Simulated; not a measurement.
# LaBe: a trial structure relaxed

Aim: relax a trial structure of LaBe and see where it ends.

Program: an electronic-structure code. Level of theory: DFT PBE, scalar-relativistic, plane waves, PAW. These are calculated values, not measurements.

## (1) The system as given

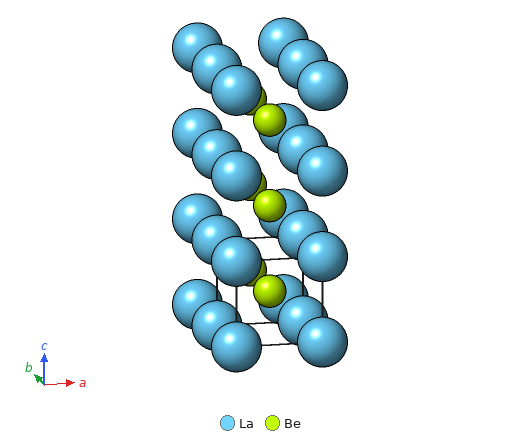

The starting structure, seen slightly off an axis (lanthanum blue, beryllium green). 1×2×3 cells are drawn. Atoms on the faces are drawn again on the opposite ones.

Structure file:

```cif
data_structure
_symmetry_space_group_name_H-M 'Pm-3m'
_symmetry_Int_Tables_number 221
_cell_length_a 3.3622
_cell_length_b 3.3622
_cell_length_c 3.3622
_cell_angle_alpha 90.000
_cell_angle_beta 90.000
_cell_angle_gamma 90.000
_cell_volume 38.01
loop_
_atom_site_label
_atom_site_type_symbol
_atom_site_symmetry_multiplicity
_atom_site_Wyckoff_symbol
_atom_site_fract_x
_atom_site_fract_y
_atom_site_fract_z
_atom_site_occupancy
La1 La 1 a 0.00000 0.00000 0.00000 1
Be1 Be 1 b 0.50000 0.50000 0.50000 1
```

Recipe of the guess: species swapped into a database cell of DyRh (Pm-3m, No. 221), with La on the Dy sites and Be on the Rh sites. Its size is a rough estimate.

## (2) The guess as it stands, on a coarse mesh

The input, input.yaml:

```yaml
crystal:
  lattice:
    - [3.36218567, 0.0, 0.0]
    - [0.0, 3.36218567, 0.0]
    - [0.0, 0.0, 3.36218567]
  atoms:
    - { symbol: La, position: [0.0, 0.0, 0.0] }
    - { symbol: Be, position: [0.5, 0.5, 0.5] }
basis:
  ecutwfc: 420
kpoints:
  mp_grid: { grid: [6, 6, 6] }
hamiltonian:
  xc: pbe
scf:
  occupations: { method: gaussian, width: 0.1 }
  lower_state_search: "off"
output:
  forces: true
  stress: true
  eigenvalues: true
```

Launch:

```bash
$ dft run input.yaml --threads 1 --pin off --max-ram 2560MiB --backend cpu --events-out ev --progress --plain --runs-dir out
```

Standard output, shortened:

```text
[...]
SCF converged after 6 iterations
Free energy (F): -6342.090242 eV
[...]
E sigma→0 (E₀):  -6342.085994 eV
Entropy (-TS):   -0.008497 eV (-4.248 meV/atom)
Fermi energy:    12.157487 eV
[...]
--- Forces (eV/Å), atoms counted from 1 ---
  atom   1  La    -0.00000000    -0.00000000     0.00000000
  atom   2  Be     0.00000000     0.00000000    -0.00000000
[...]
--- Stress (GPa, compression-positive) ---
       13.496441       0.000000       0.000000
        0.000000      13.496441       0.000000
        0.000000       0.000000      13.496441
  P = ⅓ Tr σ = 13.4964 GPa (134.964 kbar)
--- Band table (eV; the first three rows and the last of 20) ---
  k-point 0: bands = ["-19.8431", "-2.7492", "-2.7492", "-2.7492", "7.1901", "11.4786", "11.4786", "14.7192", "14.7192", "14.7192", "15.0965"]
[...]
```

Wall time 0.67 s (1 thread of Arm Neoverse V2, shared host); peak memory 0.28 GiB.

The probe gives pressure 13.5 GPa, largest force 0.00 eV/Å, gap on this mesh none (metal). A cheap, loose relaxation comes first.

## (3) A loose first relaxation

input.yaml, as its differences from that of step 2:

```diff
@@ -21 +21,6 @@
   eigenvalues: true
+relax:
+  adjacent_minimum: "off"
+  f_tol: 0.04
+  max_steps: 70
+  cell: { stress_tol: 0.4 }
```

Launch:

```bash
$ dft run input.yaml --threads 1 --pin off --max-ram 2560MiB --backend cpu --events-out ev --progress --plain --runs-dir out
```

Standard output:

```text
Warning: RAYON_NUM_THREADS=1 ignored (pool sized by the plan → 1); use --threads N
Engine: dft, aarch64-unknown-linux-gnu
Pseudopotentials: kind: paw
Pseudopotential: La, paw, valence charge 11, recommended cutoff 420 eV (normal), La.paw
Pseudopotential: Be, paw, valence charge 2, recommended cutoff 420 eV (normal), Be.paw
Functional definition: PBE
  parameter kappa = 0.804
  parameter beta = 0.06672455060314922
  exchange = pbe_x(kappa = kappa, mu = beta*pi^2/3)
  correlation = pbe_c(beta = beta)
Crystal: 2 atoms, lattice volume = 38.007 Å³
Basis set: ecut = 420 eV, 739 PW (Γ), exchange–correlation on 48×48×48 points (8 copies of the dense FFT grid, shifted against one another)
Bands: 11, of which v1, the nominal top of the filled ones, is band 7 counted from 1 (6 counted from 0)
Symmetry: 48 space group operations
Space group: Pm-3m (ITA 221), of the structure as read, at distance tolerance 3.4e-5 Å
k-points: 20 of 216
Non-local potential: La, projectors of the file, l = 0: 3, l = 1: 2, l = 2: 2, l = 3: 3
Non-local potential: Be, projectors of the file, l = 0: 2, l = 1: 2, l = 2: 1
PAW form: soft (Blöchl's): semilocal exchange-correlation on the pseudo side does not see the compensation charge
PAW one-centre angular grid: La, 590 points (default); XC on 64 Gauss nodes
PAW one-centre angular grid: Be, 110 points (default); XC on 64 Gauss nodes
Initial density: superposition of atomic densities (neutral atoms: chi_scale 0, normalization atom), corrected by the library's trained network
Initial wavefunctions: pseudopotential atomic-orbital guess
Functional: x = pbe(κ = 0.804, μ = 0.2195149727645171), c = pbe(β = 0.06672455060314922)
SCF iter   1: F=—  HF=-6342.092786 eV  |F-HF|=—  |Δ(HF+E_count)|=         —  Δρ=3.49e-3  dr2=5.56e-3  ethr=1.77e-3  ⟨swp⟩=4.6  Hψ=1233  notcnv=0
preconditioner: auto → none  [insulator: Δε(μ)=0.133 eV  Ē_g=11.426 eV  σ=0.100 eV  W_gap=0.65  n_scr=6 (ndim 8)  ℏωp=20.0 eV  f_vac=0.000  D(μ)=1.61/eV (n_scr^D=18)  ε∞_Penn≈4.1]
SCF iter   2: F=—  HF=-6342.090141 eV  |F-HF|=—  |Δ(HF+E_count)|=   2.64e-3  Δρ=1.45e-3  dr2=5.43e-4  ethr=4.28e-5  ⟨swp⟩=2.0  Hψ=506  notcnv=0
SCF iter   3: F=—  HF=-6342.090249 eV  |F-HF|=—  |Δ(HF+E_count)|=   1.08e-4  Δρ=5.01e-4  dr2=8.02e-5  ethr=4.18e-6  ⟨swp⟩=2.4  Hψ=334  notcnv=0  defer=1
SCF iter   4: F=—  HF=-6342.090241 eV  |F-HF|=—  |Δ(HF+E_count)|=   7.60e-6  Δρ=9.47e-5  dr2=3.09e-6  ethr=6.17e-7  ⟨swp⟩=2.1  Hψ=264  notcnv=0
iter 5 did not close the SCF: its close was put off for the readings that it lacked (scf_convergence_deferred on its scf_iter line)
SCF iter   5: F=-6342.090242 eV  HF=-6342.090242 eV  |F-HF|=1.17e-9  |Δ(HF+E_count)|=   8.32e-7  Δρ=1.43e-5  dr2=4.96e-8  ethr=2.38e-8  ⟨swp⟩=2.9  Hψ=345  notcnv=0
SCF iter   6: F=-6342.090242 eV  HF=-6342.090242 eV  |F-HF|=1.95e-9  |Δ(HF+E_count)|=   1.58e-8  Δρ=2.63e-6  dr2=2.89e-9  ethr=3.82e-10  ⟨swp⟩=3.6  Hψ=863  notcnv=0
SCF 1 converged in 6 iterations: F = -6342.090242 eV  dr2 = 2.89e-9
relax step   1: F+E_penalty+E_count = -6342.09024218 eV  Δ(F+E_penalty+E_count) = +0.000e0 eV  max|allowed force component| = 1.808e-31 eV/Å  Δτ_max = 0.0000 Å  P = +13.496 GPa  Ω = 38.007 Å³  (6 SCF iters, dr2 threshold 1.00e-7 eV, accepted)
Crystal: 2 atoms, lattice volume = 43.942 Å³
Basis set: ecut = 420 eV, 847 PW (Γ), exchange–correlation on 48×48×48 points (8 copies of the dense FFT grid, shifted against one another)
Initial density: handed on by an earlier stage of this run
Initial wavefunctions: those handed on with the density
iter 1 solved again at ethr=3.47e-4 eV; its pass at ethr=3.10e-3 eV (dr2=4.52e-2 eV) is discarded
SCF iter   1: F=—  HF=-6342.391988 eV  |F-HF|=—  |Δ(HF+E_count)|=         —  Δρ=7.38e-3  dr2=4.69e-2  ethr=3.47e-4  ⟨swp⟩=1.2  Hψ=2301  notcnv=0
preconditioner: auto → none  [insulator: Δε(μ)=0.134 eV  Ē_g=11.167 eV  σ=0.100 eV  W_gap=0.65  n_scr=6 (ndim 8)  ℏωp=18.6 eV  f_vac=0.000  D(μ)=1.62/eV (n_scr^D=18)  ε∞_Penn≈3.8]
SCF iter   2: F=—  HF=-6342.376962 eV  |F-HF|=—  |Δ(HF+E_count)|=   1.50e-2  Δρ=2.05e-3  dr2=2.92e-3  ethr=3.47e-4  ⟨swp⟩=3.3  Hψ=494  notcnv=0
SCF iter   3: F=—  HF=-6342.375520 eV  |F-HF|=—  |Δ(HF+E_count)|=   1.44e-3  Δρ=8.37e-4  dr2=1.02e-4  ethr=2.24e-5  ⟨swp⟩=2.5  Hψ=439  notcnv=0
SCF iter   4: F=—  HF=-6342.375347 eV  |F-HF|=—  |Δ(HF+E_count)|=   1.72e-4  Δρ=9.67e-5  dr2=6.04e-6  ethr=7.87e-7  ⟨swp⟩=2.7  Hψ=438  notcnv=0
SCF iter   5: F=—  HF=-6342.375458 eV  |F-HF|=—  |Δ(HF+E_count)|=   1.11e-4  Δρ=1.18e-5  dr2=5.40e-8  ethr=1.54e-9  ⟨swp⟩=5.2  Hψ=1399  notcnv=0
SCF iter   6: F=-6342.375458 eV  HF=-6342.375458 eV  |F-HF|=3.47e-9  |Δ(HF+E_count)|=   2.07e-8  Δρ=2.87e-6  dr2=5.20e-9  ethr=4.16e-10  ⟨swp⟩=2.5  Hψ=798  notcnv=0
SCF 2 converged in 6 iterations: F = -6342.375458 eV  dr2 = 5.20e-9
relax step   2: F+E_penalty+E_count = -6342.37545848 eV  Δ(F+E_penalty+E_count) = -2.852e-1 eV  max|allowed force component| = 4.602e-31 eV/Å  Δτ_max = 0.0000 Å  P = +2.911 GPa  Ω = 43.942 Å³  energy of the carried Pulay correction = -4.862e-4 eV  (6 SCF iters, dr2 threshold 2.00e-7 eV, accepted)
Crystal: 2 atoms, lattice volume = 45.910 Å³
Basis set: ecut = 420 eV, 895 PW (Γ), exchange–correlation on 48×48×48 points (8 copies of the dense FFT grid, shifted against one another)
iter 1 solved again at ethr=2.35e-5 eV; its pass at ethr=3.10e-3 eV (dr2=3.05e-3 eV) is discarded
SCF iter   1: F=—  HF=-6342.396739 eV  |F-HF|=—  |Δ(HF+E_count)|=         —  Δρ=1.85e-3  dr2=3.10e-3  ethr=2.35e-5  ⟨swp⟩=1.6  Hψ=2257  notcnv=0
preconditioner: auto → none  [insulator: Δε(μ)=0.169 eV  Ē_g=11.178 eV  σ=0.100 eV  W_gap=0.70  n_scr=6 (ndim 8)  ℏωp=18.2 eV  f_vac=0.000  D(μ)=1.47/eV (n_scr^D=6)  ε∞_Penn≈3.6]
SCF iter   2: F=—  HF=-6342.395748 eV  |F-HF|=—  |Δ(HF+E_count)|=   9.91e-4  Δρ=4.93e-4  dr2=1.90e-4  ethr=2.35e-5  ⟨swp⟩=2.6  Hψ=431  notcnv=0
SCF iter   3: F=—  HF=-6342.395848 eV  |F-HF|=—  |Δ(HF+E_count)|=   1.00e-4  Δρ=2.19e-4  dr2=8.32e-6  ethr=1.46e-6  ⟨swp⟩=2.5  Hψ=351  notcnv=0
SCF iter   4: F=-6342.395842 eV  HF=-6342.395842 eV  |F-HF|=2.52e-8  |Δ(HF+E_count)|=   6.17e-6  Δρ=1.23e-5  dr2=5.76e-8  ethr=1.54e-9  ⟨swp⟩=5.6  Hψ=1450  notcnv=0
SCF 3 converged in 4 iterations: F = -6342.395842 eV  dr2 = 5.76e-8
relax step   3: F+E_penalty+E_count = -6342.39584224 eV  Δ(F+E_penalty+E_count) = -2.038e-2 eV  max|allowed force component| = 8.012e-32 eV/Å  Δτ_max = 0.0000 Å  P = +0.503 GPa  Ω = 45.910 Å³  energy of the carried Pulay correction = -6.324e-4 eV  (4 SCF iters, dr2 threshold 2.00e-7 eV, accepted)
Crystal: 2 atoms, lattice volume = 46.344 Å³
Basis set: ecut = 420 eV, 925 PW (Γ), exchange–correlation on 48×48×48 points (8 copies of the dense FFT grid, shifted against one another)
iter 1 solved again at ethr=9.49e-7 eV; its pass at ethr=3.10e-3 eV (dr2=1.23e-4 eV) is discarded
SCF iter   1: F=—  HF=-6342.396366 eV  |F-HF|=—  |Δ(HF+E_count)|=         —  Δρ=3.83e-4  dr2=1.34e-4  ethr=9.49e-7  ⟨swp⟩=2.0  Hψ=2213  notcnv=0
preconditioner: auto → none  [insulator: Δε(μ)=0.177 eV  Ē_g=11.183 eV  σ=0.100 eV  W_gap=0.70  n_scr=6 (ndim 8)  ℏωp=18.1 eV  f_vac=0.000  D(μ)=1.45/eV (n_scr^D=6)  ε∞_Penn≈3.6]
SCF iter   2: F=—  HF=-6342.396529 eV  |F-HF|=—  |Δ(HF+E_count)|=   1.63e-4  Δρ=1.05e-4  dr2=8.18e-6  ethr=9.49e-7  ⟨swp⟩=2.5  Hψ=346  notcnv=0
SCF iter   3: F=—  HF=-6342.396526 eV  |F-HF|=—  |Δ(HF+E_count)|=   3.31e-6  Δρ=4.99e-5  dr2=4.69e-7  ethr=6.29e-8  ⟨swp⟩=2.6  Hψ=353  notcnv=0
SCF iter   4: F=-6342.396526 eV  HF=-6342.396526 eV  |F-HF|=2.12e-9  |Δ(HF+E_count)|=   9.90e-8  Δρ=3.30e-6  dr2=3.27e-9  ethr=1.54e-9  ⟨swp⟩=6.5  Hψ=1207  notcnv=0
SCF 4 converged in 4 iterations: F = -6342.396526 eV  dr2 = 3.27e-9
relax step   4: F+E_penalty+E_count = -6342.39652570 eV  Δ(F+E_penalty+E_count) = -6.835e-4 eV  max|allowed force component| = 8.628e-32 eV/Å  Δτ_max = 0.0000 Å  P = +0.028 GPa  Ω = 46.344 Å³  energy of the carried Pulay correction = -6.638e-4 eV  (4 SCF iters, dr2 threshold 2.00e-7 eV, accepted)
Basis set: ecut = 420 eV, 925 PW (Γ), exchange–correlation on 50×50×50 points (8 copies of the dense FFT grid, shifted against one another)
Initial wavefunctions: pseudopotential atomic-orbital guess (no wavefunctions were taken with the density)
iter 1 solved again at ethr=3.21e-8 eV; its pass at ethr=3.10e-3 eV (dr2=4.18e-6 eV) is discarded
SCF iter   1: F=—  HF=-6342.398190 eV  |F-HF|=—  |Δ(HF+E_count)|=         —  Δρ=1.40e-4  dr2=1.04e-6  ethr=3.21e-8  ⟨swp⟩=3.0  Hψ=1957  notcnv=0
preconditioner: auto → none  [insulator: Δε(μ)=0.178 eV  Ē_g=11.187 eV  σ=0.100 eV  W_gap=0.70  n_scr=6 (ndim 8)  ℏωp=18.1 eV  f_vac=0.000  D(μ)=1.44/eV (n_scr^D=6)  ε∞_Penn≈3.6]
SCF iter   2: F=—  HF=-6342.398226 eV  |F-HF|=—  |Δ(HF+E_count)|=   3.58e-5  Δρ=7.08e-5  dr2=2.52e-7  ethr=8.01e-9  ⟨swp⟩=2.0  Hψ=350  notcnv=0
SCF iter   3: F=-6342.398227 eV  HF=-6342.398227 eV  |F-HF|=4.00e-9  |Δ(HF+E_count)|=   1.51e-6  Δρ=3.52e-6  dr2=8.10e-10  ethr=9.85e-12  ⟨swp⟩=4.0  Hψ=944  notcnv=0
SCF 5 converged in 3 iterations: F = -6342.398227 eV  dr2 = 8.10e-10
relax step   5: F+E_penalty+E_count = -6342.39822727 eV  Δ(F+E_penalty+E_count) = -1.702e-3 eV  max|allowed force component| = 4.520e-32 eV/Å  Δτ_max = 0.0000 Å  P = +0.091 GPa  Ω = 46.344 Å³  stress off target by 9.13e-2 GPa  SCF on the basis re-selected at this cell (its energy is not comparable with the rows above)  (3 SCF iters)
basis re-selected at this cell: Δ(F+E_penalty+E_count) = -1.702e-3 eV, ΔP = +0.063 GPa vs the last step (what re-selecting the basis moved, of the pressure what is left beyond the Pulay correction that the steps carried, after the strain that the cell walked since its last selection, with what the two solves' SCF thresholds leave and, on support functions, any second-order correction that the steps lacked; it is no measure of the basis error at this ecutwfc). The dense FFT grid was sized anew with the basis: this SCF ran on 25×25×25 points, the steps before it on 24×24×24, so part of this shift can come from that change (see relax.cell in the input reference). This SCF's stress stands 9.13e-2 GPa from its target on what of the cell is left free (relax.cell.stress_tol is 4.00e-1 GPa) and its largest allowed force component is 4.52e-32 eV/Å (relax.f_tol is 4.00e-2 eV/Å): within both
SCF converged after 3 iterations
Free energy (F): -6342.398227 eV
Harris-Foulkes:  -6342.398227 eV  (|F-HF|=4.00e-9)
Internal energy: -6342.391048 eV  (E = F + TS)
E sigma→0 (E₀):  -6342.394637 eV
Entropy (-TS):   -0.007180 eV (-3.590 meV/atom)
Fermi energy:    9.757366 eV
--- Per-component energies (eV) ---
  E_band       = -42.487322
  E_kinetic    = 209.357438
  E_local      = -353.239868  (includes V_loc(G=0)·N_el)
  E_nonlocal   = 100.486608
  E_hartree    = 116.027252
  E_xc         = -157.536798
  E_vxc        = -166.343424  (∫ρ·V_xc dr)
  E_paw        = -5475.864776  (= ΣΔE_a)
  E_vpaw       = -64.802296  (= ΣTr[D̂ρ^β])
  E_aug_tail   = -0.000001  (compensation charges beyond the density's cutoff)
  E_ewald      = -781.620904
  E_smearing   = -0.007180  (= −TS)
  E_closure    = 0.000000  (closes the sum)
  Σ components = -6342.398227   (vs F -6342.398227, Δ=0.00e0)
--- Forces (eV/Å), atoms counted from 1 ---
  atom   1  La    -0.00000000     0.00000000     0.00000000
  atom   2  Be    -0.00000000     0.00000000     0.00000000
  max |Σ_I F_I| component: 2.63e-31 eV/Å
--- Stress (GPa, compression-positive) ---
        0.091336      -0.000000      -0.000000
       -0.000000       0.091336      -0.000000
       -0.000000      -0.000000       0.091336
  P = ⅓ Tr σ = 0.0913 GPa (0.913 kbar)
--- Band table (eV; the first three rows and the last of 20) ---
  k-point 0: bands = ["-22.6547", "-5.8696", "-5.8696", "-5.8696", "4.7605", "9.3042", "9.3042", "11.7579", "11.7579", "11.7579", "12.0669"]
  k-point 1: bands = ["-22.6277", "-6.1841", "-5.8395", "-5.8395", "5.2218", "9.4745", "9.5802", "11.5390", "11.6618", "11.6618", "11.9935"]
  k-point 2: bands = ["-22.5729", "-6.7516", "-5.7782", "-5.7782", "6.2861", "9.0746", "9.8948", "11.2624", "11.2624", "11.7492", "11.7770"]
  k-point 19: bands = ["-22.3375", "-6.6311", "-6.6311", "-6.6311", "7.5296", "7.5296", "7.5296", "9.4917", "12.1107", "12.1107", "12.1107"]
--- Relaxed structure (4 steps of the walk, 4 accepted, 1 SCFs on fresh bases) ---
  F+E_penalty+E_count = -6342.39822727 eV   max|allowed force component| = 4.520e-32 eV/Å   (the final SCF, on the basis selected at the relaxed cell)
  cell:  # Å, volume = 46.3441 Å³
    - [3.5919611548482386, 4.81482486096809e-34, 3.851859888774471e-34]
    - [4.81482486096809e-34, 3.5919611548482386, 0.0]
    - [5.135813185032629e-34, 0.0, 3.5919611548482386]
  atoms:
    - { symbol: La, position: [1.4917208791491061e-36, -8.950325274885667e-37, 2.713424472216817e-49] }
    - { symbol: Be, position: [0.5, 0.5, 0.5] }
```

Wall time 3.6 s (1 thread of Arm Neoverse V2, shared host); peak memory 0.3 GiB.

Relaxation path:

| step | energy from step 1 (eV/cell) | largest force component (eV/Å) | pressure (GPa) | volume (Å³) |
| --- | --- | --- | --- | --- |
| 1 | 0.0000 | 0.0000 | 13.50 | 38.01 |
| 2 | -0.2852 | 0.0000 | 2.91 | 43.94 |
| 3 | -0.3056 | 0.0000 | 0.50 | 45.91 |
| 4 | -0.3063 | 0.0000 | 0.03 | 46.34 |
| 5 | -0.3080 | 0.0000 | 0.09 | 46.34 |

Step 1 is the start. Step 5 repeats the geometry before it on a plane-wave basis chosen anew for that cell, so its energy need not be comparable with the rows above.

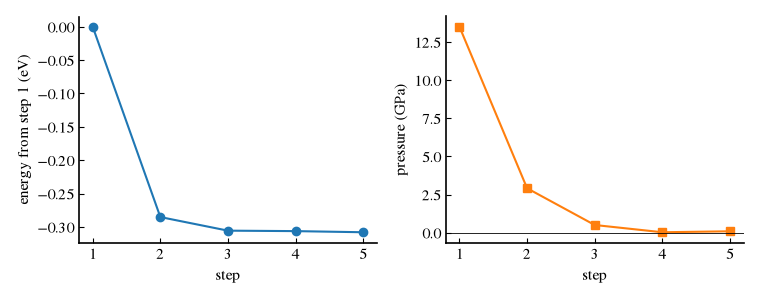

Energy and pressure along the relaxation.

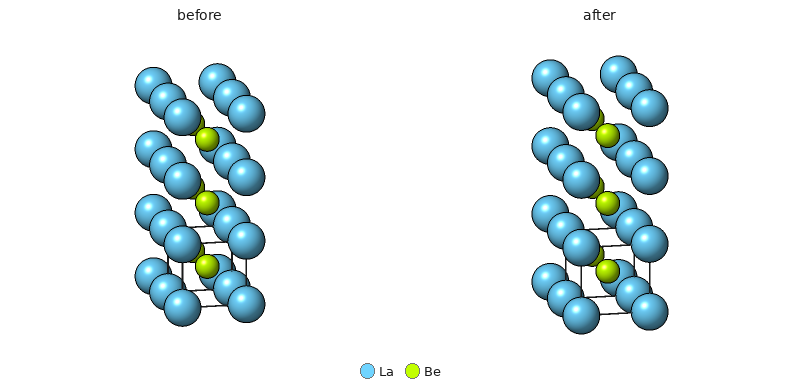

Before and after, at one scale.

|  | before | after | change |
| --- | --- | --- | --- |
| a (Å) | 3.362 | 3.592 | +6.8 % |
| b (Å) | 3.362 | 3.592 | +6.8 % |
| c (Å) | 3.362 | 3.592 | +6.8 % |
| volume (Å³/atom) | 19.00 | 23.17 | +21.9 % |
| shortest distance (Å) | 2.912 | 3.111 | +6.8 % |
| space group (0.01 Å) | Pm-3m | Pm-3m | same |

The run keeps the 48 symmetry operations of the start, so it could not have lowered the symmetry.

(Continued in part 2 of 2.)
